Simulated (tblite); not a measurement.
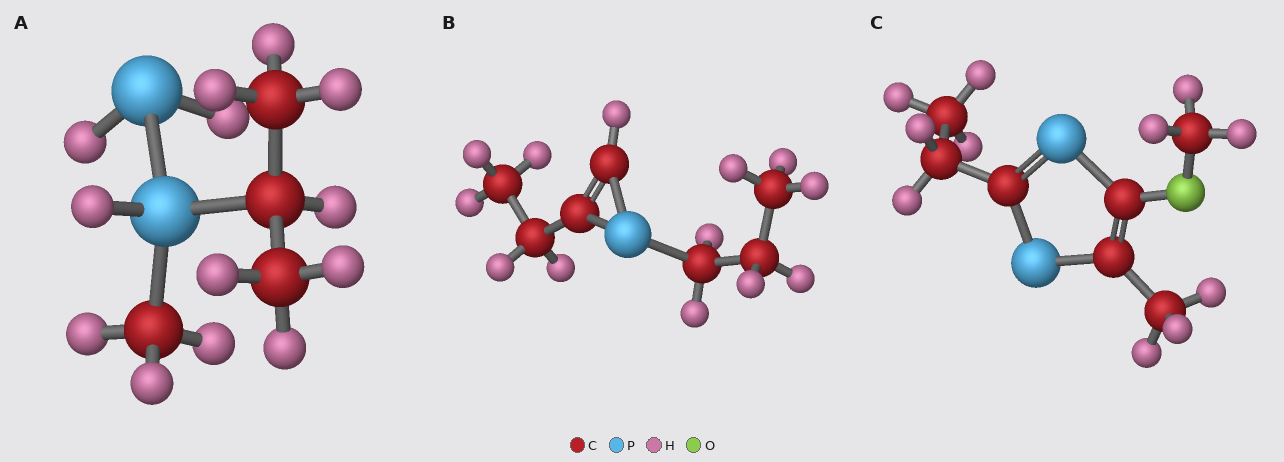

Source: calculation with tblite.

### Match each picture to its SMILES.
(1) CCc1pc(OC)c(C)[p-]1
(2) CC(C)[P@H+](C)P
(3) CCCP1C=C1CC

A is (2), B is (3), C is (1).

Time and hardware: one of the runs behind this, the GFN2-xTB harmonic vibrations run, needed 0.92 s (wall time) on one thread of Arm Neoverse V2. Shared host.
